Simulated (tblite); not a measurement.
# Run report: Si4H6O2F4, geometry relaxation

System: Si4H6O2F4.
Method: GFN2-xTB geometry optimisation, gas phase (tblite 0.8.0).

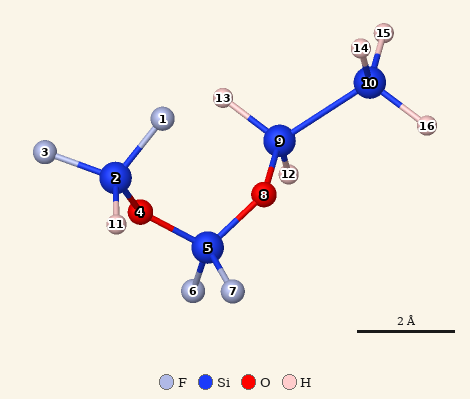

The starting structure (ball-and-stick view, seen at a tilt; atoms are numbered from 1 in the order of the input).

## Input
```
{"job": {"xc": "GFN2-xTB", "basis": "xTB", "kind": "relax"}, "charge": 0, "multiplicity": 1}
F     -1.870000     2.176100    -0.112400
Si    -3.011200     1.047000    -0.155900
F     -3.850300     1.192700    -1.489000
O     -2.270000    -0.415300    -0.165600
Si    -1.253800    -1.205500     0.867700
F     -1.288300    -2.768100     0.526200
F     -1.753200    -0.972000     2.358100
O      0.297100    -0.653000     0.733800
Si     1.544100    -0.697300    -0.351200
Si     3.281300     0.630600     0.381500
H     -3.903300     1.177800     1.025800
H      1.989300    -2.101400    -0.518100
H      1.035000    -0.210200    -1.655900
H      2.844400     2.041300     0.542800
H      4.403400     0.617900    -0.599900
H      3.797900     0.148300     1.699400
```

The first line tells a small driver script what to run in tblite; the rest is the geometry in Å.

Run on 1 CPU thread, shared host.

Command:
```bash
OMP_NUM_THREADS=1 python <driver script> task.json out
```

## What the program printed
```
step      E/eV     max force
  0   -1020.59552    2.065
  1   -1020.73216    0.659
  2   -1020.79591    0.942
  3   -1020.82721    0.677
  4   -1020.84617    0.326
  5   -1020.86083    0.301
  6   -1020.87797    0.414
  7   -1020.89076    0.367
  8   -1020.89979    0.193
  9   -1020.90684    0.197
 10   -1020.91290    0.237
 11   -1020.91726    0.179
 12   -1020.92041    0.139
 13   -1020.92334    0.127
 14   -1020.92689    0.215
 15   -1020.93056    0.233
 16   -1020.93298    0.132
 17   -1020.93420    0.076
 18   -1020.93519    0.080
 19   -1020.93666    0.115
 20   -1020.93913    0.157
 21   -1020.94302    0.193
 22   -1020.94772    0.171
 23   -1020.95163    0.180
 24   -1020.95436    0.162
 25   -1020.95667    0.134
 26   -1020.95942    0.135
 27   -1020.96264    0.131
 28   -1020.96522    0.095
 29   -1020.96656    0.073
 30   -1020.96736    0.087
 31   -1020.96837    0.106
 32   -1020.96975    0.118
 33   -1020.97108    0.097
 34   -1020.97181    0.069
 35   -1020.97221    0.066
 36   -1020.97259    0.058
 37   -1020.97297    0.074
 38   -1020.97336    0.053
 39   -1020.97379    0.043
 40   -1020.97411    0.035
 41   -1020.97411    0.035
 42   -1020.97423    0.032
 43   -1020.97440    0.031
 44   -1020.97451    0.038
 45   -1020.97473    0.036
 46   -1020.97490    0.034
 47   -1020.97507    0.033
 48   -1020.97522    0.037
 49   -1020.97539    0.038
 50   -1020.97563    0.046
 51   -1020.97599    0.057
 52   -1020.97647    0.077
 53   -1020.97693    0.073
 54   -1020.97724    0.043
 55   -1020.97743    0.031
 56   -1020.97765    0.047
 57   -1020.97799    0.081
 58   -1020.97841    0.093
 59   -1020.97879    0.070
 60   -1020.97906    0.039
 61   -1020.97929    0.041
 62   -1020.97952    0.047
 63   -1020.97976    0.043
 64   -1020.97999    0.038
 65   -1020.98021    0.039
 66   -1020.98044    0.048
 67   -1020.98074    0.054
 68   -1020.98108    0.044
 69   -1020.98140    0.045
 70   -1020.98169    0.049
 71   -1020.98203    0.069
 72   -1020.98251    0.072
 73   -1020.98322    0.071
 74   -1020.98408    0.070
 75   -1020.98488    0.075
 76   -1020.98556    0.067
 77   -1020.98625    0.069
 78   -1020.98720    0.096
 79   -1020.98866    0.108
 80   -1020.98650    0.228
 81   -1020.99115    0.105
 82   -1020.99213    0.096
 83   -1020.99448    0.090
 84   -1020.99536    0.074
 85   -1020.99681    0.071
 86   -1020.99790    0.054
 87   -1020.99900    0.062
 88   -1021.00009    0.118
 89   -1021.00131    0.152
 90   -1021.00283    0.130
 91   -1021.00445    0.080
 92   -1021.00589    0.126
 93   -1021.00598    0.111
 94   -1021.00809    0.126
 95   -1021.00937    0.124
 96   -1021.01514    0.147
 97   -1021.01765    0.155
 98   -1021.01982    0.090
 99   -1021.02085    0.085
100   -1021.02187    0.078
101   -1021.02338    0.127
102   -1021.02571    0.137
103   -1021.02788    0.141
104   -1021.02935    0.064
105   -1021.02998    0.056
106   -1021.03040    0.049
107   -1021.03092    0.052
108   -1021.03151    0.050
109   -1021.03208    0.054
110   -1021.03256    0.062
111   -1021.03291    0.056
112   -1021.03324    0.050
113   -1021.03368    0.051
114   -1021.03421    0.057
115   -1021.03466    0.039
116   -1021.03494    0.038
117   -1021.03518    0.033
118   -1021.03550    0.043
119   -1021.03597    0.061
120   -1021.03654    0.063
121   -1021.03705    0.049
122   -1021.03748    0.043
123   -1021.03794    0.062
124   -1021.03873    0.109
125   -1021.04006    0.146
126   -1021.04165    0.146
127   -1021.04299    0.087
128   -1021.04384    0.088
129   -1021.04460    0.085
130   -1021.04546    0.093
131   -1021.04776    0.124
132   -1021.04927    0.098
133   -1021.05025    0.051
134   -1021.05069    0.065
135   -1021.05088    0.078
136   -1021.05118    0.033
137   -1021.05136    0.032
138   -1021.05154    0.033
139   -1021.05173    0.032
140   -1021.05195    0.028
141   -1021.05216    0.023
142   -1021.05233    0.024
143   -1021.05243    0.020
144   -1021.05250    0.020
145   -1021.05256    0.023
146   -1021.05262    0.023
147   -1021.05269    0.023
148   -1021.05276    0.020
149   -1021.05282    0.025
150   -1021.05290    0.026
151   -1021.05301    0.032
152   -1021.05317    0.041
153   -1021.05341    0.039
154   -1021.05370    0.037
155   -1021.05399    0.035
156   -1021.05427    0.049
157   -1021.05456    0.052
158   -1021.05491    0.049
159   -1021.05536    0.057
160   -1021.05590    0.078
161   -1021.05640    0.086
162   -1021.05672    0.062
163   -1021.05694    0.037
164   -1021.05711    0.033
165   -1021.05732    0.057
166   -1021.05753    0.058
167   -1021.05767    0.032
168   -1021.05774    0.019
169   -1021.05779    0.017
170   -1021.05784    0.026
171   -1021.05790    0.027
172   -1021.05796    0.017
173   -1021.05799    0.011
174   -1021.05803    0.014
175   -1021.05806    0.013
176   -1021.05808    0.012
177   -1021.05810    0.008
178   -1021.05811    0.009
179   -1021.05812    0.010
180   -1021.05813    0.010
181   -1021.05814    0.010
182   -1021.05816    0.009
183   -1021.05817    0.012
184   -1021.05818    0.012
185   -1021.05819    0.008
186   -1021.05820    0.006
187   -1021.05821    0.005
188   -1021.05821    0.007
189   -1021.05822    0.005
190   -1021.05822    0.004
191   -1021.05823    0.004
192   -1021.05823    0.007
193   -1021.05824    0.010
194   -1021.05825    0.009
195   -1021.05826    0.007
196   -1021.05827    0.007
197   -1021.05827    0.010
198   -1021.05829    0.018
199   -1021.05831    0.022
200   -1021.05833    0.019
201   -1021.05835    0.011
202   -1021.05836    0.011
203   -1021.05839    0.017
204   -1021.05843    0.028
205   -1021.05848    0.034
206   -1021.05853    0.032
207   -1021.05858    0.027
208   -1021.05862    0.027
209   -1021.05868    0.029
210   -1021.05876    0.031
211   -1021.05885    0.028
212   -1021.05891    0.026
213   -1021.05894    0.024
214   -1021.05899    0.016
215   -1021.05902    0.015
216   -1021.05906    0.017
217   -1021.05910    0.015
218   -1021.05914    0.011
219   -1021.05916    0.009
220   -1021.05918    0.016
221   -1021.05921    0.022
222   -1021.05924    0.021
223   -1021.05926    0.014
224   -1021.05927    0.007
225   -1021.05928    0.010
226   -1021.05930    0.012
227   -1021.05931    0.017
228   -1021.05933    0.011
229   -1021.05934    0.009
230   -1021.05935    0.007
231   -1021.05935    0.006
232   -1021.05936    0.006
233   -1021.05937    0.006
234   -1021.05937    0.007
235   -1021.05938    0.006
236   -1021.05939    0.004
237   -1021.05939    0.004
238   -1021.05939    0.005
239   -1021.05940    0.005
240   -1021.05940    0.004
```

## Trajectory as extended XYZ (Å, eV, eV/Å), 12 frames, from step=0 to step=240
```
16
Properties=species:S:1:pos:R:3:forces:R:3 step=0 energy=-1020.59552
F    -1.8700    2.1761   -0.1124   -0.4690  -0.3900  -0.2090
Si   -3.0112    1.0470   -0.1559    0.1730  -0.5270   1.2000
F    -3.8503    1.1927   -1.4890    0.2570  -0.0470  -0.0510
O    -2.2700   -0.4153   -0.1656    0.3560   0.1690   0.8130
Si   -1.2538   -1.2055    0.8677    1.2590   0.9180  -1.0620
F    -1.2883   -2.7681    0.5262   -0.1680   0.7220   0.1670
F    -1.7532   -0.9720    2.3581    0.1600  -0.1260  -0.3150
O     0.2971   -0.6530    0.7338   -1.9130  -0.7620   0.1530
Si    1.5441   -0.6973   -0.3512    0.3730   0.0200  -0.4620
Si    3.2813    0.6306    0.3815   -0.0890   0.0830   0.3570
H    -3.9033    1.1778    1.0258    0.5490  -0.0040  -0.7830
H     1.9893   -2.1014   -0.5181   -0.3210   0.1380   0.0330
H     1.0350   -0.2102   -1.6559   -0.0940  -0.2160   0.2150
H     2.8444    2.0413    0.5428    0.2540  -0.2380   0.0150
H     4.4034    0.6179   -0.5999   -0.3230  -0.0030   0.3280
H     3.7979    0.1483    1.6994   -0.0020   0.2630  -0.3990
16
Properties=species:S:1:pos:R:3:forces:R:3 step=21 energy=-1020.94302
F    -1.9315    2.2169   -0.1635    0.0240  -0.0080  -0.0170
Si   -2.9960    1.0370   -0.0963   -0.0170   0.0060  -0.0040
F    -3.7030    1.0718   -1.5138    0.0040   0.0000  -0.0370
O    -2.2365   -0.3706   -0.0488    0.0690   0.0280   0.1120
Si   -1.1726   -1.1683    0.8504    0.1070  -0.0120   0.0000
F    -1.3903   -2.6926    0.4764    0.0160   0.0210   0.0370
F    -1.5319   -1.0101    2.3887   -0.0010  -0.0060  -0.0760
O     0.3208   -0.6831    0.6691    0.0110  -0.0230  -0.1090
Si    1.5649   -0.7086   -0.4430   -0.1460  -0.0690   0.0320
Si    3.2080    0.6461    0.4418   -0.1350  -0.0990  -0.0960
H    -3.9036    1.2279    0.9933   -0.0540   0.0310   0.0270
H     1.8646   -2.1436   -0.5777    0.0230   0.0430  -0.0090
H     0.9643   -0.2995   -1.7227    0.0190   0.0060   0.0400
H     2.8603    2.0525    0.6305   -0.0670   0.1380  -0.0090
H     4.3114    0.6130   -0.5209    0.0950   0.0280  -0.0280
H     3.7634    0.2202    1.7237    0.0520  -0.0830   0.1370
16
Properties=species:S:1:pos:R:3:forces:R:3 step=43 energy=-1020.97440
F    -1.9429    2.2822   -0.2143    0.0120  -0.0230   0.0080
Si   -2.9911    1.0925   -0.0843   -0.0130   0.0130   0.0010
F    -3.5817    0.9591   -1.5507    0.0060   0.0040  -0.0210
O    -2.2203   -0.2749    0.1991   -0.0100  -0.0020  -0.0060
Si   -1.1091   -1.1734    0.9174    0.0090  -0.0010  -0.0030
F    -1.4210   -2.6691    0.4994   -0.0120  -0.0100   0.0140
F    -1.3198   -1.0835    2.4857    0.0160  -0.0010   0.0110
O     0.3716   -0.7420    0.5911    0.0060  -0.0140  -0.0230
Si    1.5783   -0.7508   -0.5500   -0.0050   0.0120   0.0280
Si    3.1422    0.6252    0.4383   -0.0020   0.0030   0.0020
H    -4.0005    1.3713    0.8940    0.0080   0.0070   0.0020
H     1.9059   -2.1729   -0.7190    0.0030  -0.0040  -0.0070
H     0.9483   -0.3230   -1.8053   -0.0030   0.0120  -0.0070
H     2.6870    2.0077    0.6401    0.0010   0.0040   0.0010
H     4.3418    0.7043   -0.4069   -0.0150  -0.0030  -0.0030
H     3.6037    0.1563    1.7529   -0.0010   0.0030   0.0040
16
Properties=species:S:1:pos:R:3:forces:R:3 step=65 energy=-1020.98021
F    -1.8334    2.2018   -0.1852   -0.0070   0.0010   0.0030
Si   -2.9591    1.0815   -0.0879    0.0140  -0.0190  -0.0050
F    -3.5066    0.9798   -1.5741    0.0120   0.0050   0.0010
O    -2.2798   -0.3274    0.2304    0.0030  -0.0120  -0.0080
Si   -1.1422   -1.2083    0.9322    0.0060   0.0050   0.0090
F    -1.4879   -2.7170    0.5961    0.0040   0.0130   0.0020
F    -1.2827   -1.0484    2.5037    0.0090  -0.0070   0.0040
O     0.3282   -0.8065    0.5340    0.0060   0.0050   0.0070
Si    1.5619   -0.7294   -0.5687    0.0250   0.0070  -0.0150
Si    3.1160    0.6431    0.4479   -0.0090  -0.0010   0.0040
H    -3.9810    1.4139    0.8602    0.0110   0.0150  -0.0080
H     1.9302   -2.1372   -0.7810   -0.0130   0.0190  -0.0060
H     0.9561   -0.2587   -1.8229   -0.0120  -0.0120   0.0290
H     2.6726    2.0308    0.6521    0.0010  -0.0300  -0.0070
H     4.3087    0.7119   -0.4109   -0.0250   0.0080   0.0210
H     3.5913    0.1791    1.7612   -0.0250   0.0010  -0.0300
16
Properties=species:S:1:pos:R:3:forces:R:3 step=87 energy=-1020.99900
F    -1.4275    1.9915   -0.1134   -0.0450   0.0020  -0.0070
Si   -2.7052    1.0396   -0.1229   -0.0080   0.0180  -0.0040
F    -3.0790    0.9663   -1.6644    0.0260  -0.0160   0.0030
O    -2.2827   -0.4324    0.3315    0.0080   0.0230  -0.0140
Si   -1.1167   -1.2782    1.0393   -0.0020  -0.0110   0.0080
F    -1.5096   -2.8002    0.8567   -0.0290  -0.0070   0.0160
F    -1.1502   -0.9562    2.5919   -0.0120  -0.0330   0.0170
O     0.3320   -0.9635    0.5161    0.0040  -0.0230   0.0140
Si    1.4240   -0.6598   -0.6944   -0.0270  -0.0150   0.0500
Si    2.9194    0.6857    0.4393   -0.0220  -0.0230  -0.0380
H    -3.7815    1.5381    0.6825    0.0380   0.0090  -0.0110
H     1.8379   -2.0189   -1.0767    0.0110   0.0430  -0.0440
H     0.6437   -0.1147   -1.8139    0.0330  -0.0020   0.0110
H     2.4268    2.0453    0.6952   -0.0050   0.0190  -0.0020
H     4.1637    0.8311   -0.3283    0.0100   0.0060  -0.0090
H     3.2973    0.1351    1.7486    0.0210   0.0090   0.0070
16
Properties=species:S:1:pos:R:3:forces:R:3 step=109 energy=-1021.03208
F    -1.1305    1.9222   -0.0832   -0.0080  -0.0110   0.0170
Si   -2.4481    1.0296   -0.1703    0.0060   0.0100  -0.0280
F    -2.6396    0.8570   -1.7374    0.0050   0.0040  -0.0030
O    -2.1892   -0.4194    0.4468    0.0310   0.0270   0.0350
Si   -1.1021   -1.3886    1.1242   -0.0160   0.0000  -0.0100
F    -1.7163   -2.8442    1.0957   -0.0290  -0.0260  -0.0040
F    -0.9739   -0.9734    2.6500    0.0160   0.0060   0.0190
O     0.3136   -1.3551    0.4374    0.0030   0.0170   0.0010
Si    1.2683   -0.6268   -0.7112    0.0070   0.0340  -0.0070
Si    2.7227    0.7322    0.4529    0.0060   0.0290   0.0430
H    -3.5613    1.6534    0.4769   -0.0310   0.0020   0.0070
H     1.7850   -1.8201   -1.3879    0.0230  -0.0360  -0.0280
H     0.3600    0.0479   -1.6473    0.0000  -0.0300  -0.0160
H     2.2112    2.0851    0.7197   -0.0110  -0.0270  -0.0080
H     3.9499    0.9119   -0.3368    0.0000   0.0000   0.0040
H     3.1428    0.1972    1.7577   -0.0030   0.0020  -0.0220
16
Properties=species:S:1:pos:R:3:forces:R:3 step=130 energy=-1021.04546
F    -1.1302    2.0331   -0.0401    0.0170   0.0270   0.0150
Si   -2.3993    1.0785   -0.1554    0.0280  -0.0400   0.0400
F    -2.4550    0.8023   -1.7187   -0.0010  -0.0330  -0.0140
O    -2.1117   -0.2814    0.6285    0.0140   0.0260   0.0210
Si   -1.0709   -1.3871    1.1535   -0.0870  -0.0040   0.0330
F    -1.8257   -2.7755    1.0837    0.0070  -0.0230  -0.0340
F    -0.8065   -1.1196    2.6954    0.0030   0.0500  -0.0480
O     0.2906   -1.4282    0.3658    0.0030  -0.0200   0.0080
Si    1.2631   -0.6697   -0.7464   -0.0200   0.0500  -0.0730
Si    2.6473    0.7360    0.4505   -0.0180   0.0280  -0.0010
H    -3.6062    1.6602    0.3478   -0.0020   0.0030   0.0130
H     1.8406   -1.8475   -1.4044    0.0000  -0.0210   0.0070
H     0.3496   -0.0386   -1.7134    0.0530  -0.0300   0.0340
H     2.0644    2.0550    0.7331   -0.0150  -0.0050   0.0010
H     3.8594    0.9892   -0.3434    0.0080  -0.0070   0.0300
H     3.0831    0.2023    1.7507    0.0100  -0.0020  -0.0340
16
Properties=species:S:1:pos:R:3:forces:R:3 step=152 energy=-1021.05317
F    -1.1327    2.1332    0.0069    0.0150   0.0080  -0.0040
Si   -2.3490    1.1132   -0.1125    0.0000   0.0000  -0.0060
F    -2.2935    0.7177   -1.6511   -0.0100   0.0090  -0.0150
O    -2.0522   -0.1651    0.7923    0.0000   0.0110   0.0110
Si   -1.0613   -1.3741    1.1605   -0.0040  -0.0040  -0.0210
F    -1.9083   -2.7054    1.0447    0.0030  -0.0200   0.0090
F    -0.6748   -1.1979    2.6879   -0.0050   0.0030   0.0150
O     0.2380   -1.4610    0.2770    0.0050  -0.0090  -0.0030
Si    1.2679   -0.7146   -0.7928    0.0090  -0.0400  -0.0050
Si    2.5639    0.7441    0.4398    0.0030   0.0110   0.0120
H    -3.6097    1.6655    0.2781    0.0000   0.0030   0.0140
H     1.8941   -1.9127   -1.3689   -0.0060   0.0220   0.0120
H     0.4058   -0.1297   -1.8265    0.0050   0.0020  -0.0070
H     1.9040    2.0194    0.7492   -0.0090  -0.0010   0.0000
H     3.7755    1.0763   -0.3243    0.0020   0.0050   0.0020
H     3.0247    0.2003    1.7270   -0.0080  -0.0020  -0.0150
16
Properties=species:S:1:pos:R:3:forces:R:3 step=174 energy=-1021.05803
F    -1.0238    2.1016   -0.0386   -0.0040  -0.0060  -0.0020
Si   -2.2961    1.1456   -0.0976   -0.0020   0.0060  -0.0020
F    -2.3532    0.7787   -1.6432   -0.0010   0.0000   0.0040
O    -2.0171   -0.1656    0.7651   -0.0010   0.0050  -0.0050
Si   -1.0426   -1.3869    1.1369    0.0000  -0.0020   0.0060
F    -1.9130   -2.7066    1.0904   -0.0050  -0.0010   0.0000
F    -0.6093   -1.1698    2.6477   -0.0020  -0.0030   0.0050
O     0.2254   -1.5304    0.2156   -0.0020   0.0010  -0.0040
Si    1.2846   -0.7659   -0.8137   -0.0010   0.0100  -0.0040
Si    2.4736    0.7560    0.4519   -0.0020  -0.0030  -0.0010
H    -3.4962    1.7589    0.3850    0.0070  -0.0040  -0.0010
H     1.9615   -1.9552   -1.3427    0.0120  -0.0060   0.0020
H     0.4493   -0.2208   -1.8918   -0.0050  -0.0010   0.0020
H     1.7266    1.9764    0.7786   -0.0020   0.0090   0.0030
H     3.6709    1.1799   -0.2884    0.0050   0.0020  -0.0050
H     2.9517    0.2131    1.7323    0.0030  -0.0070   0.0020
16
Properties=species:S:1:pos:R:3:forces:R:3 step=196 energy=-1021.05827
F    -1.0165    2.0952   -0.0550    0.0040   0.0000   0.0000
Si   -2.2946    1.1463   -0.0997    0.0010   0.0010   0.0010
F    -2.3697    0.7801   -1.6444   -0.0010  -0.0060   0.0000
O    -2.0140   -0.1647    0.7623   -0.0010  -0.0020   0.0000
Si   -1.0443   -1.3896    1.1357    0.0000   0.0030   0.0000
F    -1.9198   -2.7060    1.0862    0.0040   0.0020  -0.0010
F    -0.6141   -1.1754    2.6479   -0.0030  -0.0030   0.0000
O     0.2253   -1.5326    0.2164    0.0000  -0.0010   0.0020
Si    1.2836   -0.7635   -0.8112   -0.0030  -0.0010  -0.0010
Si    2.4717    0.7601    0.4529    0.0000   0.0020  -0.0010
H    -3.4859    1.7652    0.3957   -0.0050   0.0050   0.0010
H     1.9751   -1.9489   -1.3307    0.0020  -0.0060  -0.0020
H     0.4445   -0.2317   -1.8927    0.0000   0.0040   0.0000
H     1.7284    1.9800    0.7913    0.0000  -0.0020   0.0020
H     3.6645    1.1869   -0.2939    0.0000   0.0020   0.0000
H     2.9582    0.2076    1.7264    0.0020   0.0010   0.0010
16
Properties=species:S:1:pos:R:3:forces:R:3 step=218 energy=-1021.05914
F    -0.9686    2.0490   -0.1842   -0.0060  -0.0010  -0.0020
Si   -2.2799    1.1476   -0.1093    0.0070  -0.0020  -0.0070
F    -2.4565    0.7029   -1.6248    0.0030   0.0050  -0.0020
O    -1.9923   -0.1261    0.8051    0.0060   0.0050   0.0070
Si   -1.0618   -1.3926    1.1396    0.0000  -0.0050  -0.0090
F    -1.9603   -2.6868    0.9934   -0.0020  -0.0010   0.0070
F    -0.6753   -1.2653    2.6723   -0.0050   0.0020  -0.0010
O     0.2342   -1.5170    0.2550    0.0040   0.0080  -0.0030
Si    1.2885   -0.7617   -0.7863   -0.0090   0.0000   0.0000
Si    2.4772    0.7778    0.4570   -0.0010   0.0050   0.0010
H    -3.4177    1.8392    0.4154    0.0010  -0.0050   0.0050
H     1.9849   -1.9504   -1.2911    0.0030  -0.0110  -0.0010
H     0.4500   -0.2482   -1.8774   -0.0010   0.0030   0.0050
H     1.7029    1.9513    0.8811    0.0040  -0.0040  -0.0020
H     3.6062    1.2776   -0.3419   -0.0050   0.0030   0.0050
H     3.0610    0.2116    1.6834    0.0010   0.0000  -0.0030
16
Properties=species:S:1:pos:R:3:forces:R:3 step=240 energy=-1021.05940
F    -0.9607    2.0583   -0.2284    0.0000   0.0000   0.0000
Si   -2.2660    1.1529   -0.1119   -0.0010   0.0020   0.0010
F    -2.4641    0.6755   -1.6147    0.0020   0.0000   0.0030
O    -1.9566   -0.0947    0.8309   -0.0010   0.0010  -0.0010
Si   -1.0612   -1.3921    1.1417   -0.0010   0.0000   0.0010
F    -1.9865   -2.6632    0.9617    0.0010  -0.0020   0.0000
F    -0.6873   -1.3073    2.6800   -0.0010   0.0020  -0.0010
O     0.2396   -1.5221    0.2650   -0.0010  -0.0020   0.0020
Si    1.2911   -0.7706   -0.7817    0.0020   0.0010   0.0000
Si    2.4683    0.7825    0.4563    0.0010  -0.0010   0.0000
H    -3.3979    1.8497    0.4187    0.0000  -0.0010  -0.0010
H     1.9901   -1.9620   -1.2777    0.0020  -0.0010  -0.0010
H     0.4507   -0.2647   -1.8747   -0.0010   0.0010  -0.0010
H     1.6740    1.9297    0.9130   -0.0010   0.0000   0.0020
H     3.5695    1.3237   -0.3536   -0.0010   0.0000  -0.0030
H     3.0894    0.2132    1.6626    0.0020  -0.0020   0.0010
```

## Key numbers

```csv
quantity,value
outcome,converged
total energy,−1021.0594 eV
wall time,2 s
peak memory,0.2 GiB
```

Hardware used: one thread of Arm Neoverse V2. The machine was shared with other jobs.
